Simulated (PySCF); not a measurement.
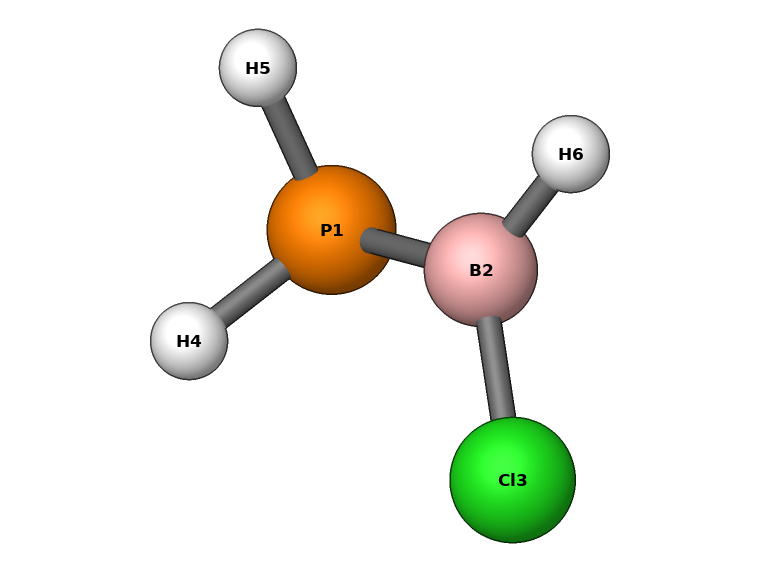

The geometry was computed by an optimisation with PBE0-D3(BJ)/def2-SVP. No frequency run is at hand to confirm it as a minimum. Properties computed with GIAO PBE0/6-311+G(2d,p) NMR shielding, non-relativistic, gas phase (PySCF 2.14.0). Principal shieldings σ11 ≤ σ22 ≤ σ33, span Ω = σ33 − σ11, skew κ = 3(σiso − σ22)/Ω.

Give the shielding tensors of the P atoms.

```tsv
atom	σ11	σ22	σ33	σiso	Ω	κ
P1	379.7	463.2	582.9	475.3	203.2	0.18
```

Shieldings and span in ppm.

Cost: the PBE0/6-311+G(2d,p) NMR shielding run behind this (6 atoms in its input) took 5.3 s (wall time) on one thread of Arm Neoverse V1, with a peak memory of 0.45 GiB. The host was shared with other jobs.
